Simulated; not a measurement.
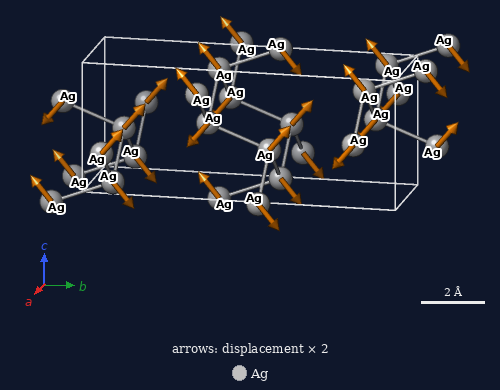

A relaxation of a crystal of Ag (built on the black phosphorus_64 type) (coarse preliminary run). The starting structure is drawn; orange arrows show the displacements (the part carried along by the change of the cell is left out), 2 times their true length.

Style: ball-and-stick. Shown: the conventional cell (2 times the calculation's cell), slightly off an axis. Lengths and directions refer to the drawn axes.

Case: black phosphorus type (Cmce, No. 64).

The calculation used DFT r2SCAN, scalar-relativistic, plane waves, PAW. Settings: plane-wave cutoff 500 eV; k-point mesh 6 × 6 × 4; occupations gaussian; smearing width 0.1 eV; no spin polarisation; cell and atoms relaxed; force threshold 0.04 eV/Å; at most 70 steps.

Question: Describe the change and its energy.

Answer: The largest moves relative to the cell, 0.56 Å, are those of Ag atoms. The drawn cell changes as follows: a 3.259 → 2.948 Å (−9.5 %), b 10.338 → 10.300 Å (−0.4 %), c 4.312 → 4.805 Å (+11.4 %); the volume changes by +0.4 %. Among the contacts that change: Ag–Ag 3.624 → 2.831 Å, Ag–Ag 2.135 → 2.819 Å, Ag–Ag 2.170 → 2.733 Å, Ag–Ag 3.355 → 2.818 Å. New bonds form: Ag–Ag (3.62 → 2.83 Å). Bond angles that change, for instance: Ag–Ag–Ag 99.5° → 63.1°, Ag–Ag–Ag 103.4° → 90.0°. The space group (tolerance 0.01 Å) goes from Cmce (No. 64) to Fmmm (No. 69). After 7 accepted moves (9 points after the start) the energy has fallen by 2688 meV per atom. Largest force component: 9.3 eV/Å at the start, 0.00039 eV/Å at the end. Pressure: 77.41 GPa at the start and 0.09 GPa at the end. The line search rejected the trial step at point 7 of the run. At 1 point the geometry stayed and the basis and grid were re-selected for the new cell (energy shift of 0.9 meV per atom at most each time).

Time and hardware: the r2SCAN cell relaxation behind this (4 atoms in its input) took 43 s on 4 threads (processor not recorded). The program was a development build.
